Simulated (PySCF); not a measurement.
```yaml
atoms:
  - { symbol: C, position_ang: [-1.3620, -0.9986, -1.3242] }
  - { symbol: Si, position_ang: [-0.7187, 0.1688, 0.0368] }
  - { symbol: C, position_ang: [-1.5079, -0.1285, 1.7323] }
  - { symbol: C, position_ang: [-0.7865, 1.9881, -0.5207] }
  - { symbol: N, position_ang: [1.0022, -0.2379, 0.2543] }
  - { symbol: C, position_ang: [1.9679, -0.4839, -0.6626] }
  - { symbol: C, position_ang: [3.1038, -0.7263, 0.0660] }
  - { symbol: N, position_ang: [2.7809, -0.6160, 1.3721] }
  - { symbol: N, position_ang: [1.5461, -0.3282, 1.4761] }
  - { symbol: H, position_ang: [-0.9513, -0.7466, -2.2981] }
  - { symbol: H, position_ang: [-1.1031, -2.0329, -1.1148] }
  - { symbol: H, position_ang: [-2.4427, -0.9412, -1.4046] }
  - { symbol: H, position_ang: [-2.5299, 0.2352, 1.7618] }
  - { symbol: H, position_ang: [-0.9449, 0.3781, 2.5096] }
  - { symbol: H, position_ang: [-1.5231, -1.1849, 1.9823] }
  - { symbol: H, position_ang: [-0.2608, 2.1427, -1.4595] }
  - { symbol: H, position_ang: [-1.8119, 2.3141, -0.6630] }
  - { symbol: H, position_ang: [-0.3332, 2.6410, 0.2197] }
  - { symbol: H, position_ang: [1.7731, -0.4656, -1.7135] }
  - { symbol: H, position_ang: [4.0967, -0.9667, -0.2530] }
```

Geometry: GFN2-xTB.

All numbers below come from PBE0/pcSseg-1, SCF density, gas phase, non-relativistic (PySCF 2.14.0).

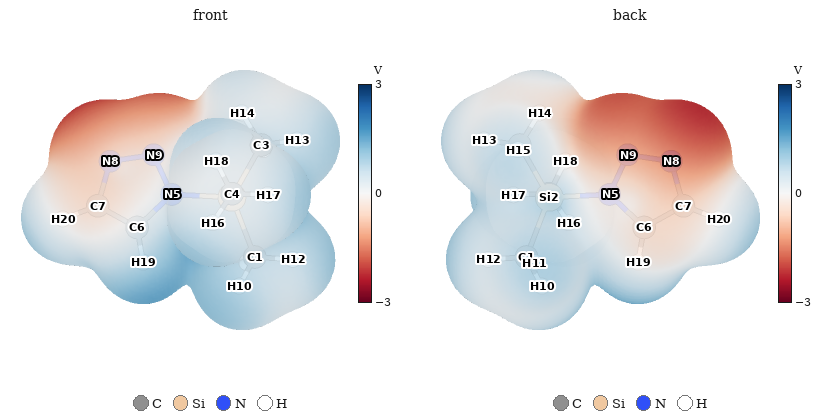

C₅H₁₁N₃Si. The electrostatic potential painted on the density surface at 0.002 e/bohr³, seen from the front and from behind; the colour scale runs from red (negative) to blue (positive).

Q: Where is the surface potential most negative and most positive?

A: The most negative region (about −2.2 V) lies over N8, the most positive (about +1.5 V) over Si2 and H19. N8 is a likely acceptor of a hydrogen bond.

Q: How polar is the molecule by this calculation?

A: Its dipole moment is 4.70 D.

Run time: the PBE0/pcSseg-1 NMR shielding run behind this (20 atoms in its input) took 53 s on one thread of Arm Neoverse V2, with a peak memory of 0.97 GiB. The host was shared with other jobs.
